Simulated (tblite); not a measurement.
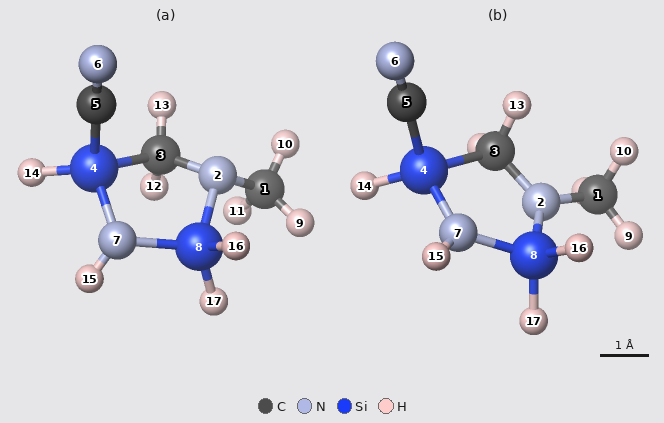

The structure of C3H9N3Si2 before (left) and after (right) a relaxation, at one scale.

Style: ball-and-stick. Shown at a tilt.

Method: tblite 0.8.0, GFN2-xTB geometry optimisation, gas phase. 

Q: Summarise the run.

A: H15 moves most after the best rigid fit: 1.10 Å. Largest moves by element: H 1.10 Å, N 0.77 Å, C 0.48 Å, Si 0.20 Å. Among the contacts that change: N2–Si8 1.778 → 1.709 Å, N7–Si8 1.783 → 1.743 Å, Si4–C5 1.834 → 1.873 Å, C3–Si4 1.868 → 1.903 Å. Bond angles that change, for instance: C1–N2–Si8 108.9° → 123.8°, Si4–N7–Si8 102.3° → 116.3°, C3–N2–Si8 107.2° → 120.0°. Groups turn about C3–Si4 by about 50°. Over 159 geometry steps the energy falls by 0.991 eV. The run took 2.2 s on 1 thread of Arm Neoverse N1, with other jobs on the host.
